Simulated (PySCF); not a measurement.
# C3H8BNO: runs on many settings, part 2 of 2

PySCF 2.14.0. Atoms count from 0.

## (4) J couplings: PW91/pcseg-1

The job: settings as JSON, then the geometry in Å.

```
{"job": {"kind": "j", "xc": "PW91", "basis": "pcseg-1", "grid": 1}, "charge": 0, "multiplicity": 1}
C      2.861457     0.012098     0.075659
C      1.426867    -0.211422     0.059345
C      0.236776    -0.388580     0.026534
B     -1.290887    -0.664197     0.042267
N     -1.933716     1.008748     0.423397
O     -1.806775    -1.455357     1.082286
H      3.178520     0.499110    -0.847553
H      3.385663    -0.939869     0.166691
H      3.137737     0.645746     0.920318
H     -1.815799    -0.869907    -1.001582
H     -2.920826     0.887715     0.611159
H     -1.785412     1.614308    -0.372929
H     -1.456556     1.371795     1.239333
H     -1.217726    -1.510663     1.832934
```

Method: PW91/pcseg-1 indirect spin-spin coupling, non-relativistic, gas phase.

The program printed:

```text
final grid: 50800 points
cycle   1  E = -273.6200490780  dE =  5.477e-01  |g| = 8.749e-01  |ddm| = 4.044e+00
cycle   2  E = -272.8054872075  dE =  8.146e-01  |g| = 2.034e+00  |ddm| = 4.466e+00
cycle   3  E = -273.7635269497  dE = -9.580e-01  |g| = 3.696e-01  |ddm| = 3.927e+00
cycle   4  E = -273.7930047585  dE = -2.948e-02  |g| = 1.774e-01  |ddm| = 6.118e-01
cycle   5  E = -273.7946856273  dE = -1.681e-03  |g| = 1.610e-01  |ddm| = 2.678e-01
cycle   6  E = -273.8009863928  dE = -6.301e-03  |g| = 2.167e-02  |ddm| = 1.636e-01
cycle   7  E = -273.8010975869  dE = -1.112e-04  |g| = 7.607e-03  |ddm| = 2.912e-02
cycle   8  E = -273.8011105417  dE = -1.295e-05  |g| = 1.786e-03  |ddm| = 8.941e-03
cycle   9  E = -273.8011113112  dE = -7.696e-07  |g| = 3.273e-04  |ddm| = 3.822e-03
cycle  10  E = -273.8011113327  dE = -2.145e-08  |g| = 1.500e-04  |ddm| = 5.763e-04
cycle  11  E = -273.8011113381  dE = -5.420e-09  |g| = 4.447e-05  |ddm| = 2.076e-04
cycle  12  E = -273.8011113386  dE = -4.859e-10  |g| = 7.616e-06  |ddm| = 5.031e-05
converged SCF energy = -273.8011113386

Indirect spin-spin couplings (Hz)
  i      j    bonds     total        FC       PSO       DSO        SD
  0 C    1 C    1     73.319    74.736    -1.597     0.180         -
  0 C    2 C    2      6.419     6.870    -0.309    -0.141         -
  0 C    3 B    3      0.858     0.803     0.079    -0.065     0.041
  0 C    4 N    4      0.460     0.453    -0.005     0.012     0.000
  0 C    5 O    4      0.209     0.199    -0.013     0.023         -
  0 C    6 H    1    141.147   139.625     0.945     0.577         -
  0 C    7 H    1    141.302   139.788     0.939     0.575         -
  0 C    8 H    1    140.484   138.933     0.972     0.579         -
  0 C    9 H    4     -0.542    -0.473     0.123    -0.192         -
  0 C   10 H    5     -0.175    -0.090     0.161    -0.245         -
  1 C    2 C    1    149.941   147.750     2.062     0.128         -
  1 C    3 B    2     21.907    21.078     0.717    -0.113     0.225
  1 C    4 N    3     -1.888    -1.944     0.050     0.012    -0.007
  1 C    5 O    3     -0.805    -0.916     0.078     0.033         -
  1 C    6 H    2     -8.874    -8.714     0.025    -0.185         -
  1 C    7 H    2     -9.099    -8.948     0.029    -0.179         -
  1 C    8 H    2     -9.002    -8.837     0.018    -0.184         -
  1 C    9 H    3      2.276     2.028     0.549    -0.302         -
  1 C   10 H    4      0.332     0.417     0.292    -0.377         -
  1 C   13 H    4      0.267     0.417    -0.135    -0.016         -
  2 C    3 B    1    109.705   110.176    -1.135     0.309     0.355
  2 C    4 N    2     -3.380    -3.456     0.045    -0.024     0.055
  2 C    5 O    2      0.963     0.752     0.215    -0.004         -
  2 C    6 H    3      4.341     4.300     0.447    -0.406         -
  2 C    7 H    3      4.435     4.383     0.465    -0.413         -
  2 C    8 H    3      4.495     4.440     0.468    -0.413         -
  2 C    9 H    2      3.195     3.263    -0.098     0.030         -
  2 C   10 H    3      3.179     3.284     0.263    -0.369         -
  2 C   11 H    3      0.120     0.031     0.002     0.087         -
  2 C   12 H    3      1.166     0.990    -0.030     0.207         -
  2 C   13 H    3      4.573     4.404    -0.059     0.228         -
  3 B    4 N    1     -0.376     0.167    -0.101    -0.090    -0.351
  3 B    5 O    1     -9.374   -12.134     2.960    -0.116    -0.083
  3 B    6 H    4     -1.118    -1.049     0.126    -0.211     0.016
  3 B    7 H    4     -0.994    -0.917     0.122    -0.212     0.014
  3 B    8 H    4     -0.957    -0.877     0.129    -0.223     0.014
  3 B    9 H    1    132.079   131.492    -1.039     1.218     0.409
  3 B   10 H    2     -0.920    -0.979     0.092    -0.072     0.039
  3 B   11 H    2     -0.058    -0.087     0.121    -0.112     0.020
  3 B   12 H    2     -0.767    -0.777     0.112    -0.131     0.029
  3 B   13 H    2     -2.267    -1.196    -0.199    -0.873     0.001
  4 N    5 O    2      2.563     2.669    -0.181     0.002     0.073
  4 N    7 H    5     -1.264    -1.287    -0.046     0.069    -0.001
  4 N    8 H    5     -1.430    -1.448    -0.012     0.024     0.006
  4 N    9 H    2     -6.177    -6.177     0.028    -0.025    -0.002
  4 N   10 H    1    -68.146   -65.888    -1.959    -0.219    -0.080
  4 N   11 H    1    -66.841   -64.531    -2.013    -0.214    -0.083
  4 N   12 H    1    -67.827   -65.517    -1.998    -0.227    -0.084
  4 N   13 H    3      0.935     0.922    -0.084     0.092     0.006
  5 O    6 H    5     -0.804    -0.836    -0.077     0.108         -
  5 O    7 H    5     -0.279    -0.313    -0.029     0.063         -
  5 O    8 H    5     -0.189    -0.228    -0.035     0.074         -
  5 O    9 H    2    -13.622   -13.867     0.170     0.075         -
  5 O   10 H    3     -0.079     0.029    -0.067    -0.041         -
  5 O   11 H    3     -1.486    -1.753    -0.003     0.269         -
  5 O   12 H    3     -0.094    -0.039    -0.111     0.057         -
  5 O   13 H    1    -69.592   -57.119   -12.085    -0.388         -
  6 H    7 H    2    -12.515   -11.946     2.297    -2.865         -
  6 H    8 H    2    -12.060   -11.494     2.298    -2.864         -
  6 H    9 H    5      1.351     1.559     0.270    -0.477         -
  6 H   10 H    6     -0.226     0.071     0.570    -0.867         -
  6 H   13 H    6     -0.382    -0.127     0.379    -0.634         -
  7 H    8 H    2    -12.472   -11.911     2.296    -2.858         -
  7 H   11 H    6     -0.296    -0.036     0.448    -0.707         -
  7 H   12 H    6     -0.273    -0.066     0.331    -0.538         -
  8 H    9 H    5      1.515     1.851     0.537    -0.873         -
  8 H   11 H    6     -0.187    -0.065     0.140    -0.261         -
  9 H   10 H    3      0.357     0.348     0.259    -0.250         -
  9 H   11 H    3      0.530     0.399     0.034     0.097         -
  9 H   12 H    3      4.155     4.898     1.616    -2.359         -
  9 H   13 H    3      8.094     9.473     2.297    -3.676         -
 10 H   11 H    2     -5.667    -4.780     4.209    -5.096         -
 10 H   12 H    2     -5.667    -4.843     4.107    -4.931         -
 10 H   13 H    4     -0.449     0.002     1.030    -1.481         -
 11 H   12 H    2     -5.956    -5.150     4.140    -4.946         -
 11 H   13 H    4     -0.901    -0.150     1.513    -2.264         -
```

It took 10 s on 1 thread of Arm Neoverse V2, shared host.

The basis is not made for couplings: without tight functions at the nuclei these values are rough.

A choice of the couplings up to four bonds, sorted by the number of bonds, with means over like pairs; isotopes 11B, 13C, 1H, 15N, 17O:

| pair | bonds | J (Hz) | Fermi contact (Hz) | dihedral (°) |
| --- | --- | --- | --- | --- |
| C1–C2 | 1 | 149.9 | 147.8 | – |
| C0–H6 | 1 | 141.0 | 139.4 | – |
| B3–H9 | 1 | 132.1 | 131.5 | – |
| C2–B3 | 1 | 109.7 | 110.2 | – |
| C0–C1 | 1 | 73.3 | 74.7 | – |
| O5–H13 | 1 | -69.6 | -57.1 | – |
| N4–H10 | 1 | -67.6 | -65.3 | – |
| B3–O5 | 1 | -9.4 | -12.1 | – |
| C1–B3 | 2 | 21.9 | 21.1 | – |
| O5–H9 | 2 | -13.6 | -13.9 | – |
| H6–H7 | 2 | -12.3 | -11.8 | – |
| C1–H6 | 2 | -9.0 | -8.8 | – |
| C0–C2 | 2 | 6.4 | 6.9 | – |
| N4–H9 | 2 | -6.2 | -6.2 | – |
| H10–H11 | 2 | -5.8 | -4.9 | – |
| C2–N4 | 2 | -3.4 | -3.5 | – |
| C2–H9 | 2 | 3.2 | 3.3 | – |
| H9–H13 | 3 | 8.1 | 9.5 | 161 |
| C2–H13 | 3 | 4.6 | 4.4 | 19 |
| C2–H6 | 3 | 4.4 | 4.4 | – |
| C1–H9 | 3 | 2.3 | 2.0 | – |
| C1–N4 | 3 | -1.9 | -1.9 | – |
| H9–H10 | 3 | 1.7 | 1.9 | – |
| C2–H10 | 3 | 1.5 | 1.4 | – |
| B3–H6 | 4 | -1.0 | -0.9 | – |

The spin-dipole term was solved for some atoms only; pairs without it lack that part.

The response was solved for the nuclei of B, C, H, N alone, so couplings that need other nuclei can be missing.

Quadrupole couplings from the field gradients of the same density:

```
atom  isotope  eQq/h (MHz)     η
  O5      17O       -8.767  0.52
  N4      14N       -2.941  0.03
  B3      11B        2.522  0.55
```

Shifts (PBE0/pcSseg-1, unscaled) and these couplings together give the proton spectrum at 600 MHz below. Couplings to quadrupolar nuclei are left out.

1H NMR δ 3.48 (br, 1H), 2.04 (br s, 3H), 1.95 (s, 3H), 1.20 (br s, 1H).

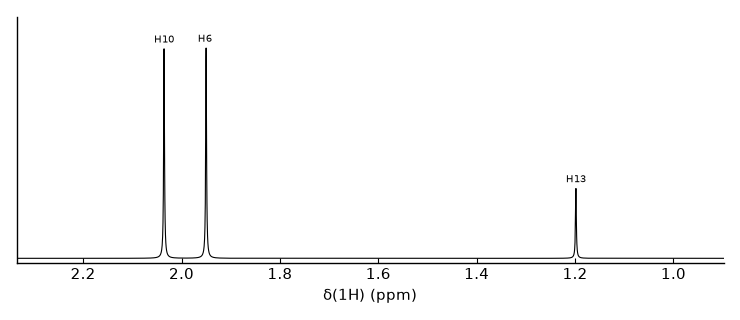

Simulated proton spectrum at 600 MHz, by exact diagonalisation of each spin system; lines 1.2 Hz wide, exchangeable protons uncoupled, protons on B, Al or Ga left out.

## (5) Indirect couplings: B3LYP/6-31G*

Settings changed since step 4:

```diff
@@ -1,2 +1,2 @@
-{"job": {"kind": "j", "xc": "PW91", "basis": "pcseg-1", "grid": 1}, "charge": 0, "multiplicity": 1}
+{"job": {"kind": "j", "xc": "B3LYP", "basis": "6-31G*"}, "charge": 0, "multiplicity": 1}
 C      2.861457     0.012098     0.075659
```

With the program's defaults for keys left out, this is: B3LYP/6-31G* indirect spin-spin coupling, non-relativistic, gas phase.

The program printed:

```text
coarse grid: 11456 points
cycle   1  E = -273.8452096443  dE =  6.241e-01  |g| = 8.411e-01  |ddm| = 3.524e+00
cycle   2  E = -273.6647545007  dE =  1.805e-01  |g| = 1.269e+00  |ddm| = 2.227e+00
cycle   3  E = -273.9944840641  dE = -3.297e-01  |g| = 2.062e-01  |ddm| = 1.529e+00
cycle   4  E = -274.0035801306  dE = -9.096e-03  |g| = 8.581e-02  |ddm| = 2.718e-01
cycle   5  E = -274.0048547620  dE = -1.275e-03  |g| = 4.774e-02  |ddm| = 1.126e-01
cycle   6  E = -274.0054192883  dE = -5.645e-04  |g| = 5.856e-03  |ddm| = 4.641e-02
cycle   7  E = -274.0054267338  dE = -7.446e-06  |g| = 1.950e-03  |ddm| = 6.493e-03
final grid: 110008 points
cycle   8  E = -273.9553072757  dE = -2.633e-05  |g| = 7.765e-03  |ddm| = 4.705e-02
cycle   9  E = -273.9552970306  dE =  1.025e-05  |g| = 1.048e-02  |ddm| = 1.482e-02
cycle  10  E = -273.9553205191  dE = -2.349e-05  |g| = 1.345e-03  |ddm| = 8.188e-03
cycle  11  E = -273.9553209375  dE = -4.184e-07  |g| = 4.386e-04  |ddm| = 1.517e-03
cycle  12  E = -273.9553209832  dE = -4.572e-08  |g| = 1.221e-04  |ddm| = 4.963e-04
cycle  13  E = -273.9553209869  dE = -3.763e-09  |g| = 1.654e-05  |ddm| = 1.236e-04
cycle  14  E = -273.9553209870  dE = -5.059e-11  |g| = 8.872e-06  |ddm| = 2.233e-05
converged SCF energy = -273.9553209870

Indirect spin-spin couplings (Hz)
  i      j    bonds     total        FC       PSO       DSO        SD
  0 C    1 C    1     72.884    74.022    -1.318     0.180         -
  0 C    2 C    2      7.044     7.435    -0.248    -0.142         -
  0 C    3 B    3      0.815     0.767     0.076    -0.066     0.037
  0 C    4 N    4      0.468     0.461    -0.006     0.012     0.000
  0 C    5 O    4      0.239     0.229    -0.013     0.023         -
  0 C    6 H    1    149.840   148.193     1.037     0.610         -
  0 C    7 H    1    150.095   148.457     1.029     0.609         -
  0 C    8 H    1    148.836   147.159     1.063     0.614         -
  0 C    9 H    4     -0.711    -0.641     0.121    -0.191         -
  0 C   10 H    5     -0.215    -0.122     0.152    -0.245         -
  1 C    2 C    1    140.228   137.123     2.983     0.123         -
  1 C    3 B    2     19.423    18.617     0.709    -0.114     0.212
  1 C    4 N    3     -1.940    -1.988     0.040     0.013    -0.005
  1 C    5 O    3     -0.919    -1.019     0.067     0.033         -
  1 C    6 H    2    -11.118   -10.912    -0.031    -0.175         -
  1 C    7 H    2    -11.333   -11.137    -0.027    -0.169         -
  1 C    8 H    2    -11.126   -10.915    -0.037    -0.174         -
  1 C    9 H    3      3.355     3.100     0.557    -0.301         -
  1 C   10 H    4      0.500     0.597     0.279    -0.376         -
  1 C   13 H    4      0.170     0.308    -0.121    -0.017         -
  2 C    3 B    1    121.838   122.134    -0.923     0.308     0.320
  2 C    4 N    2     -3.083    -3.134     0.026    -0.023     0.048
  2 C    5 O    2      0.468     0.312     0.161    -0.004         -
  2 C    6 H    3      5.689     5.643     0.452    -0.406         -
  2 C    7 H    3      5.904     5.847     0.469    -0.412         -
  2 C    8 H    3      5.884     5.821     0.475    -0.413         -
  2 C    9 H    2      1.898     1.976    -0.114     0.036         -
  2 C   10 H    3      2.707     2.827     0.245    -0.365         -
  2 C   11 H    3      0.119     0.050    -0.021     0.090         -
  2 C   12 H    3      1.037     0.879    -0.052     0.209         -
  2 C   13 H    3      4.335     4.178    -0.075     0.232         -
  3 B    4 N    1      0.681     1.156    -0.076    -0.088    -0.310
  3 B    5 O    1    -13.621   -16.073     2.635    -0.117    -0.066
  3 B    6 H    4     -1.500    -1.428     0.122    -0.211     0.017
  3 B    7 H    4     -1.332    -1.254     0.119    -0.212     0.015
  3 B    8 H    4     -1.238    -1.156     0.126    -0.222     0.015
  3 B    9 H    1    140.493   140.092    -1.074     1.246     0.230
  3 B   10 H    2     -0.764    -0.793     0.060    -0.063     0.032
  3 B   11 H    2     -0.331    -0.321     0.079    -0.103     0.014
  3 B   12 H    2     -0.777    -0.760     0.080    -0.122     0.025
  3 B   13 H    2     -2.076    -1.080    -0.147    -0.859     0.010
  4 N    5 O    2      2.744     2.820    -0.154     0.002     0.076
  4 N    7 H    5     -1.339    -1.365    -0.043     0.069    -0.001
  4 N    8 H    5     -1.434    -1.453    -0.012     0.024     0.006
  4 N    9 H    2     -5.810    -5.816     0.031    -0.024    -0.001
  4 N   10 H    1    -72.465   -70.131    -1.946    -0.249    -0.139
  4 N   11 H    1    -70.496   -68.106    -2.007    -0.245    -0.138
  4 N   12 H    1    -72.068   -69.683    -1.991    -0.258    -0.136
  4 N   13 H    3      1.019     0.998    -0.080     0.092     0.010
  5 O    6 H    5     -0.871    -0.912    -0.066     0.107         -
  5 O    7 H    5     -0.351    -0.386    -0.027     0.062         -
  5 O    8 H    5     -0.217    -0.257    -0.033     0.073         -
  5 O    9 H    2    -12.292   -12.559     0.194     0.073         -
  5 O   10 H    3     -0.004     0.033     0.003    -0.040         -
  5 O   11 H    3     -1.375    -1.668     0.025     0.268         -
  5 O   12 H    3      0.095     0.086    -0.047     0.055         -
  5 O   13 H    1    -75.312   -62.425   -12.403    -0.484         -
  6 H    7 H    2    -17.981   -16.841     1.647    -2.787         -
  6 H    8 H    2    -17.498   -16.359     1.646    -2.785         -
  6 H    9 H    5      1.617     1.854     0.235    -0.473         -
  6 H   10 H    6     -0.263     0.089     0.509    -0.861         -
  6 H   12 H    6     -0.183    -0.023     0.148    -0.308         -
  6 H   13 H    6     -0.493    -0.203     0.341    -0.631         -
  7 H    8 H    2    -17.954   -16.822     1.648    -2.779         -
  7 H   11 H    6     -0.350    -0.047     0.401    -0.703         -
  7 H   12 H    6     -0.318    -0.080     0.299    -0.536         -
  7 H   13 H    6     -0.190    -0.140    -0.080     0.031         -
  8 H    9 H    5      1.842     2.220     0.488    -0.866         -
  8 H   11 H    6     -0.234    -0.087     0.112    -0.258         -
  9 H   10 H    3      0.604     0.762     0.066    -0.224         -
  9 H   11 H    3      0.649     0.670    -0.143     0.122         -
  9 H   12 H    3      4.698     5.610     1.419    -2.330         -
  9 H   13 H    3     10.153    11.663     2.128    -3.637         -
 10 H   11 H    2    -10.111    -8.463     3.315    -4.964         -
 10 H   12 H    2    -10.179    -8.592     3.214    -4.801         -
 10 H   13 H    4     -0.580     0.002     0.878    -1.460         -
 11 H   12 H    2    -10.696    -9.122     3.244    -4.818         -
 11 H   13 H    4     -1.055    -0.177     1.365    -2.243         -
```

Wall time 8.6 s (1 thread of Arm Neoverse V2, shared host).

The basis is not made for couplings: without tight functions at the nuclei these values are rough.

In short: J(C0,H6) 149.6 Hz, J(B3,H9) 140.5 Hz, J(C1,C2) 140.2 Hz (means over like pairs).

## (6) NMR shieldings: PBE00/6-31++G**

Settings changed since step 5:

```diff
@@ -1,2 +1,2 @@
-{"job": {"kind": "j", "xc": "B3LYP", "basis": "6-31G*"}, "charge": 0, "multiplicity": 1}
+{"job": {"kind": "nmr", "xc": "PBE00", "basis": "6-31++G**", "pop": true, "scf": {"conv": 1e-15, "max_cycle": 56}}, "charge": 0, "multiplicity": 1}
 C      2.861457     0.012098     0.075659
```

Level: PBE00/6-31++G**.

The program printed:

```text
KeyError: "LibXCFunctional: name 'PBE00' not found."
```

Run time: 0.17 s. Hardware: 1 thread of Arm Neoverse V2, shared host.

Diagnosis: No functional is called PBE00: the name is misspelt. Cure: type the name correctly.

## (7) Run by run: spin-spin couplings

Couplings (Hz), each a mean over the pairs like the one named, with basis size and wall time:

| run | C1–C2 | C0–H6 | B3–H9 | C2–B3 | C0–C1 | O5–H13 | N4–H10 | functions | time |
| --- | --- | --- | --- | --- | --- | --- | --- | --- | --- |
| PW91/pcseg-1 | 149.9 | 141.0 | 132.1 | 109.7 | 73.3 | -69.6 | -67.6 | 124 | 10 s |
| B3LYP/6-31G* | 140.2 | 149.6 | 140.5 | 121.8 | 72.9 | -75.3 | -71.7 | 100 | 8.6 s |

## (8) Results

What follows sums up all 2 parts.

| quantity | value |
| --- | --- |
| lowest singlet (wB97X-D/6-31G*) | 6.35 eV (195 nm), f = 0.001 |
| brightest single state of those computed | state 4, 8.01 eV, f = 0.204 |
| lowest triplet | 5.40 eV |
| surface potential, least and greatest | -2.20 V and 2.33 V |
| 13C shifts against TMS (PBE0/pcSseg-1) | 98.3, 97.1, 5.8 ppm |
| 1H shifts against TMS (PBE0/pcSseg-1, means over atoms taken as alike) | 3.48, 2.04, 1.95, 1.20 ppm |
| 11B shifts against BF3·OEt2 (PBE0/pcSseg-1) | -4.5 ppm |
| 15N shifts against NH3 (PBE0/pcSseg-1) | 66.2 ppm |
| 17O shifts against H2O (PBE0/pcSseg-1) | 69.2 ppm |
| largest coupling of the table (PW91/pcseg-1) | 1J(C,C) C1–C2, 149.9 Hz |
| range of J(C1,C2), mean over like pairs | 140.2 to 149.9 Hz |
| property runs in this session | 5, of which 1 failed and 0 gave unsound results |

What this shows: Single values in the summary come from the first run of each kind that ended normally (wB97X-D/6-31G*; PBE0/pcSseg-1; PW91/pcseg-1), which need not be the best level. The first singlet state (HOMO→LUMO 0.44, HOMO→LUMO+1 0.23) lies at 6.35 eV and is weak; of the 6 states computed, the strongest absorption comes from state 4 at 8.01 eV. The lowest triplet lies 0.95 eV below the lowest singlet (triplets in Tamm-Dancoff, singlets in full TDDFT). The basis of wB97X-D/6-31G* has no diffuse functions, so Rydberg states are missing and the high states are unreliable. At PBE0/pcSseg-1: The largest span, 282 ppm, is at C2, where the paramagnetic term is -171 ppm. Of the pairs tabulated at PW91/pcseg-1, C1–C2 couples most strongly (149.9 Hz; Fermi contact 147.8 Hz). The coupling C1–C2, as a mean over pairs of its kind, runs from 140.2 Hz (B3LYP/6-31G*) to 149.9 Hz (PW91/pcseg-1). Couplings from bases without tight functions are rough.
